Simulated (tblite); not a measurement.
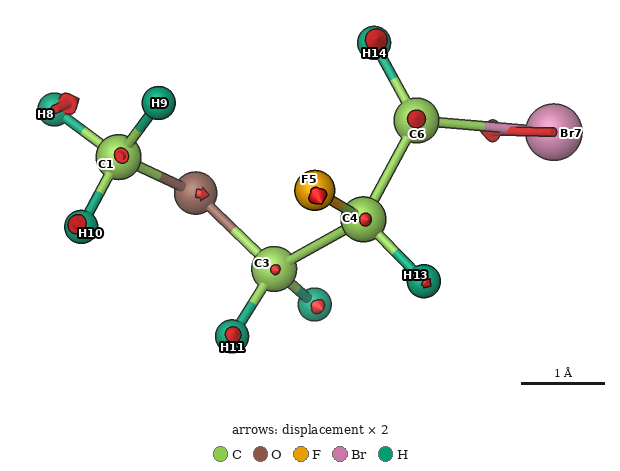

This is a relaxation of C4H7BrFO (multiplicity 2). The starting structure is drawn; red arrows show the displacements, 2 times their true length. The two geometries are superimposed by the best rigid fit.

Style: ball-and-stick. Shown face on.

The calculation used GFN2-xTB geometry optimisation, gas phase (tblite). 

Q: Atoms of which element are displaced furthest, and by how much?

A: Bromine: up to 0.66 Å, against 0.35 Å for hydrogen.

Q: What did the optimiser do to the structure, and how much energy did it gain?

A: The Br atom moves most after the best rigid fit: 0.66 Å. Largest moves by element: Br 0.66 Å, H 0.35 Å, F 0.15 Å, C 0.14 Å, O 0.09 Å. Near-neighbour distances that change, for instance: C–O 1.420 → 1.392 Å, C–O 1.440 → 1.412 Å, C–C 1.541 → 1.564 Å, C–H 1.077 → 1.099 Å. Among the angles between lasting bonds that change: C–C–H 110.5° → 107.1°, H–C–H 106.8° → 109.8°, C–C–H 109.5° → 107.2°. The energy falls by 2.26 kcal/mol in 59 geometry steps. Cost: 0.35 s on 1 thread of Arm Neoverse V1, on a shared host.
